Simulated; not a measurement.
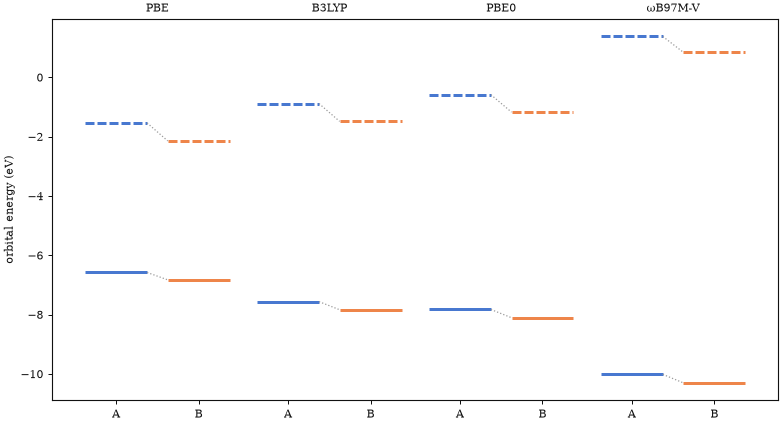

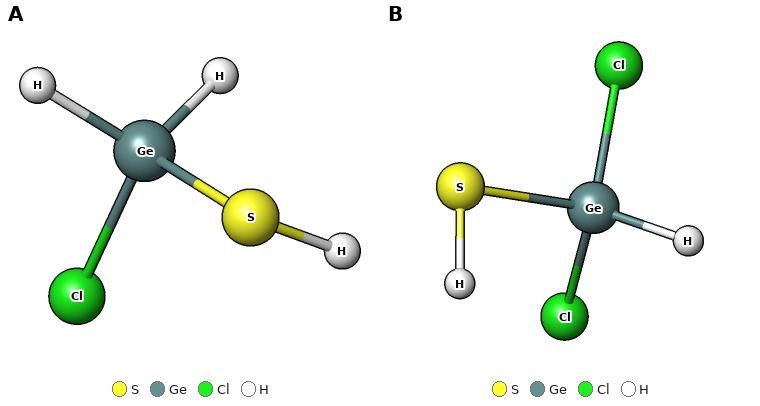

One change: A, GeH₃SCl (SMILES [SH][GeH2][Cl]), becomes B, GeH₂SCl₂ (SMILES [SH][GeH]([Cl])[Cl]). H on Ge is replaced by Cl. HOMO (solid) and LUMO (dashed) computed in def2-TZVPP at PBE0-D4/def2-TZVP geometries, both minima by their frequencies, gas phase. Empty levels above zero depend strongly on the basis.

> What does the change do to HOMO and LUMO?

PBE: the HOMO falls by 0.25 eV, the LUMO falls by 0.61 eV, and the separation goes from 5.04 to 4.68 eV. B3LYP: the HOMO falls by 0.27 eV, the LUMO falls by 0.60 eV, and the separation goes from 6.68 to 6.35 eV. PBE0: the HOMO falls by 0.28 eV, the LUMO falls by 0.59 eV, and the separation goes from 7.24 to 6.93 eV. ωB97M-V: the HOMO falls by 0.29 eV, the LUMO falls by 0.54 eV, and the separation goes from 11.39 to 11.15 eV.

> Do the functionals agree on the effect?

They agree on the direction for both levels; the HOMO shift lies between −0.29 and −0.25 eV and the LUMO shift between −0.61 and −0.54 eV, while the separations themselves differ by up to 6.5 eV between functionals.
